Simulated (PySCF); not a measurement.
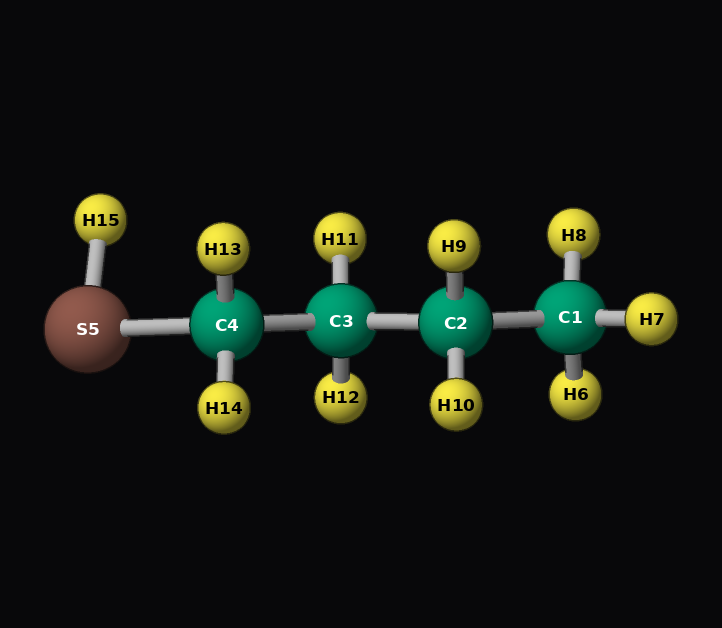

The geometry was computed by an optimisation with PBE0-D3(BJ)/def2-SVP. No frequency run is at hand to confirm it as a minimum. Properties computed with GIAO PBE0/pcSseg-1 NMR shielding, non-relativistic, gas phase (PySCF 2.14.0). Principal shieldings σ11 ≤ σ22 ≤ σ33, span Ω = σ33 − σ11, skew κ = 3(σiso − σ22)/Ω.

Give the shielding tensors of the S atoms.

| atom | σ11 | σ22 | σ33 | σiso | Ω | κ |
| --- | --- | --- | --- | --- | --- | --- |
| S5 | 429.3 | 500.5 | 791.8 | 573.9 | 362.5 | 0.61 |

Shieldings and span in ppm.

Time and hardware: the PBE0/pcSseg-1 NMR shielding run behind this (15 atoms in its input) needed 14 s on one thread (processor not recorded).
